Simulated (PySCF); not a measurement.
# [PO2]+ (SMILES O=[P+]=O): CCSD(T)/STO-6G

Aim: the energy change on altering one bond length of [PO2]+ at CCSD(T)/STO-6G, from 2 runs. 

Program for the calculation: PySCF 2.14.0.

## Step 1: Starting point

[PO2]+ has 3 atoms, charge +1, and is taken as a singlet. SMILES: `O=[P+]=O`. Geometry: relaxed at GFN2-xTB.

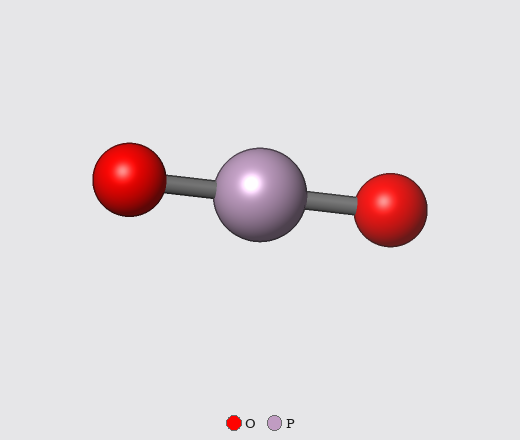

Viewed from a chosen angle; oxygen red, phosphorus pink.

## Step 2: The energy at CCSD(T)/STO-6G

geometry.xyz

```xyz
3

O      0.792290     1.025900     0.548180
P      0.000230    -0.000210     0.000340
O     -0.792520    -1.025690    -0.548520
```

job.py

```python
# O=[P+]=O
from pyscf import gto, scf, cc

molecule = gto.Mole()
molecule.atom = 'geometry.xyz'
molecule.max_memory = 1860
molecule.spin = 0
molecule.charge = 1
molecule.basis = 'sto-6g'
molecule.verbose = 3
molecule.build()

mf = scf.RHF(molecule)
mf.conv_tol = 1e-10
mf.kernel()
if not mf.converged:
    mf = mf.newton().run(mf.mo_coeff, mf.mo_occ)

mycc = cc.CCSD(mf, frozen=7)
mycc.kernel()
e_t = mycc.ccsd_t()
energy = mycc.e_tot + e_t
print('Final energy', energy)
```

Run with:

```
$ OMP_NUM_THREADS=1 python job.py
```

The program printed:

```text
converged SCF energy = -488.179762363767
E(CCSD) = -488.4034900449307  E_corr = -0.2237276811634495
CCSD(T) correction = -0.0397473291584699
Final energy -488.4432373740891
```

Wall time 0.8 s (1 thread of Arm Neoverse V2, shared host); peak memory 0.1 GiB.

## Step 3: The distorted shape at the same level

calc.py

```python
from pyscf import gto, scf, cc

mol = gto.M(
    atom='''
O      3.293366     4.265579     2.278246
P      0.000435    -0.000397     0.000643
O     -1.497646    -1.938273    -1.036553
''',
    verbose=4,
    unit='bohr',
    basis='sto-6g',
    charge=1,
    max_memory=1860,
)

mf = scf.RHF(mol)
mf.conv_tol = 1e-10
mf.kernel()
if not mf.converged:
    mf = mf.newton().run(mf.mo_coeff, mf.mo_occ)

mycc = cc.CCSD(mf, frozen=7)
mycc.kernel()
e_t = mycc.ccsd_t()
e_final = mycc.e_tot + e_t
print('E = %.10f Eh' % e_final)
```

Run with:

```
$ OMP_NUM_THREADS=1 python calc.py
```

The program printed:

```text
PySCF version 2.14.0

[INPUT] num. atoms = 3
[INPUT] num. electrons = 30
[INPUT] charge = 1
[INPUT] spin (= nelec alpha-beta = 2S) = 0
[INPUT] symmetry False subgroup None
[INPUT] Mole.unit = bohr
[INPUT] Symbol           X                Y                Z      unit          X                Y                Z       unit  Magmom
[INPUT]  1 O      1.742774234419   2.257247198179   1.205595864070 AA    3.293366000000   4.265579000000   2.278246000000 Bohr   0.0
[INPUT]  2 P      0.000230192087  -0.000210083353   0.000340260947 AA    0.000435000000  -0.000397000000   0.000643000000 Bohr   0.0
[INPUT]  3 O     -0.792520133225  -1.025689900142  -0.548520225511 AA   -1.497646000000  -1.938273000000  -1.036553000000 Bohr   0.0

nuclear repulsion = 73.1442896279255
number of shells = 11
number of NR pGTOs = 114
number of NR cGTOs = 19
basis = sto-6g
ecp = {}

******** <class 'pyscf.scf.hf.RHF'> ********
method = RHF
initial guess = minao
damping factor = 0
level_shift factor = 0
DIIS = <class 'pyscf.scf.diis.CDIIS'>
diis_start_cycle = 1
diis_space = 8
diis_damp = 0
SCF conv_tol = 1e-10
SCF conv_tol_grad = None
SCF max_cycles = 50
direct_scf = True
direct_scf_tol = 1e-13
Set gradient conv threshold to 1e-05
Initial guess from minao.
init E= -487.948233439561
  HOMO = -0.338757925218898  LUMO = -0.330040939643819  gap/eV = 0.23720
cycle= 1 E= -487.954117293084  delta_E= -0.00588  |g|= 0.704  |ddm|= 2.81
  HOMO = -0.494998361547255  LUMO = -0.200589649031398  gap/eV = 8.01127
cycle= 2 E= -487.997284371076  delta_E= -0.0432  |g|= 0.87  |ddm|= 1.71
  HOMO = -0.512096679978196  LUMO = -0.212083361734563  gap/eV = 8.16378
cycle= 3 E= -488.198723207077  delta_E= -0.201  |g|= 0.0707  |ddm|= 0.898
  HOMO = -0.589578724764959  LUMO = -0.167672412271008  gap/eV = 11.48066
cycle= 4 E= -488.201618979691  delta_E= -0.0029  |g|= 0.0109  |ddm|= 0.127
  HOMO = -0.578390443487893  LUMO = -0.173366245002298  gap/eV = 11.02127
cycle= 5 E= -488.201705616616  delta_E= -8.66e-05  |g|= 0.00456  |ddm|= 0.0289
  HOMO = -0.579619221166761  LUMO = -0.172772389949759  gap/eV = 11.07087
cycle= 6 E= -488.201720882139  delta_E= -1.53e-05  |g|= 0.000564  |ddm|= 0.0169
  HOMO = -0.580043195772025  LUMO = -0.172545601884841  gap/eV = 11.08857
cycle= 7 E= -488.201721059084  delta_E= -1.77e-07  |g|= 5.37e-05  |ddm|= 0.00172
  HOMO = -0.579993798410519  LUMO = -0.172575024578974  gap/eV = 11.08643
cycle= 8 E= -488.201721063427  delta_E= -4.34e-09  |g|= 8.19e-06  |ddm|= 0.000273
  HOMO = -0.579999907812712  LUMO = -0.172570555321526  gap/eV = 11.08672
cycle= 9 E= -488.201721063491  delta_E= -6.46e-11  |g|= 2.35e-06  |ddm|= 3.3e-05
  HOMO = -0.579999640975272  LUMO = -0.172571007386171  gap/eV = 11.08670
Extra cycle  E= -488.201721063497  delta_E= -5.23e-12  |g|= 2.3e-06  |ddm|= 5.18e-06
converged SCF energy = -488.201721063497

******** <class 'pyscf.cc.ccsd.CCSD'> ********
CC2 = 0
CCSD nocc = 8, nmo = 12
frozen orbitals 7
max_cycle = 50
direct = 0
conv_tol = 1e-07
conv_tol_normt = 1e-05
diis_space = 6
diis_start_cycle = 0
diis_start_energy_diff = 1e+09
Init t2, MP2 energy = -488.382902285087  E_corr(MP2) -0.181181221590341
Init E_corr(CCSD) = -0.181181221593854
cycle = 1  E_corr(CCSD) = -0.15227318059872  dE = 0.028908041  norm(t1,t2) = 0.127192
cycle = 2  E_corr(CCSD) = -0.179969056919875  dE = -0.0276958763  norm(t1,t2) = 0.0692822
cycle = 3  E_corr(CCSD) = -0.174540332485333  dE = 0.00542872443  norm(t1,t2) = 0.0420173
cycle = 4  E_corr(CCSD) = -0.180799766353327  dE = -0.00625943387  norm(t1,t2) = 0.0282251
cycle = 5  E_corr(CCSD) = -0.188566324133726  dE = -0.00776655778  norm(t1,t2) = 0.0243808
cycle = 6  E_corr(CCSD) = -0.194561183999951  dE = -0.00599485987  norm(t1,t2) = 0.0196388
cycle = 7  E_corr(CCSD) = -0.201119670905054  dE = -0.00655848691  norm(t1,t2) = 0.0136255
cycle = 8  E_corr(CCSD) = -0.199606915714247  dE = 0.00151275519  norm(t1,t2) = 0.00453518
cycle = 9  E_corr(CCSD) = -0.200510866400139  dE = -0.000903950686  norm(t1,t2) = 0.00145779
cycle = 10  E_corr(CCSD) = -0.20026682885576  dE = 0.000244037544  norm(t1,t2) = 0.000748202
cycle = 11  E_corr(CCSD) = -0.200268460142205  dE = -1.63128644e-06  norm(t1,t2) = 0.000180233
cycle = 12  E_corr(CCSD) = -0.200275542988401  dE = -7.0828462e-06  norm(t1,t2) = 0.000120557
cycle = 13  E_corr(CCSD) = -0.200270516636158  dE = 5.02635224e-06  norm(t1,t2) = 8.52761e-05
cycle = 14  E_corr(CCSD) = -0.200268124290623  dE = 2.39234553e-06  norm(t1,t2) = 7.13172e-05
cycle = 15  E_corr(CCSD) = -0.200270551971849  dE = -2.42768123e-06  norm(t1,t2) = 5.38604e-05
cycle = 16  E_corr(CCSD) = -0.200270516627135  dE = 3.5344714e-08  norm(t1,t2) = 3.26824e-05
cycle = 17  E_corr(CCSD) = -0.200271708941373  dE = -1.19231424e-06  norm(t1,t2) = 2.29686e-05
cycle = 18  E_corr(CCSD) = -0.200273753816975  dE = -2.0448756e-06  norm(t1,t2) = 1.38087e-05
cycle = 19  E_corr(CCSD) = -0.200274001752939  dE = -2.47935964e-07  norm(t1,t2) = 7.33852e-06
cycle = 20  E_corr(CCSD) = -0.200274067803564  dE = -6.60506252e-08  norm(t1,t2) = 3.49366e-06
CCSD converged
E(CCSD) = -488.4019951313001  E_corr = -0.2002740678035645
CCSD(T) correction = -0.0119345915392365
E = -488.4139297228 Eh
```

It took 0.78 s on 1 thread of Arm Neoverse V2, shared host; peak memory 0.1 GiB.

## Step 4: Results

At CCSD(T)/STO-6G, 7 core orbitals frozen:

| quantity | value |
| --- | --- |
| first shape: total energy | -488.44324 Eh |
| first shape: HOMO energy (Hartree–Fock orbitals) | -19.53 eV |
| first shape: LUMO energy (Hartree–Fock orbitals) | -3.74 eV |
| first shape: HOMO–LUMO gap (Hartree–Fock orbitals) | 15.79 eV |
| first shape: correlation energy (7 core orbitals frozen) | -263.5 mEh |
| first shape: (T) correction | -39.75 mEh |
| first shape: T1 diagnostic | 0.036 |
| distorted shape: total energy | -488.41393 Eh |
| distorted shape: HOMO energy (Hartree–Fock orbitals) | -15.78 eV |
| distorted shape: LUMO energy (Hartree–Fock orbitals) | -4.70 eV |
| distorted shape: HOMO–LUMO gap (Hartree–Fock orbitals) | 11.09 eV |
| distorted shape: correlation energy (7 core orbitals frozen) | -212.2 mEh |
| distorted shape: (T) correction | -11.93 mEh |
| distorted shape: T1 diagnostic | 0.024 |
| energy change with the O1–P2 bond stretched from 1.407 to 3.096 Å | 0.798 eV |

With the O1–P2 bond stretched from 1.407 to 3.096 Å the energy rises by 0.80 eV (18.4 kcal/mol). The first shape isn't relaxed at this level, so the change isn't measured from a minimum. The minimal basis adds a large error of its own. The T1 diagnostic (first shape) of 0.036 is above the customary mark for such species, so a single reference may not serve. Mulliken charges (first shape) of the mean-field density run from -0.27 on O1 to +1.53 on P2; they depend strongly on the basis. The triples (first shape) make up 15.1 % of the correlation energy. The T1 diagnostic (distorted shape) of 0.024 is above the customary mark for such species, so a single reference may not serve. The triples (distorted shape) make up 5.6 % of the correlation energy.
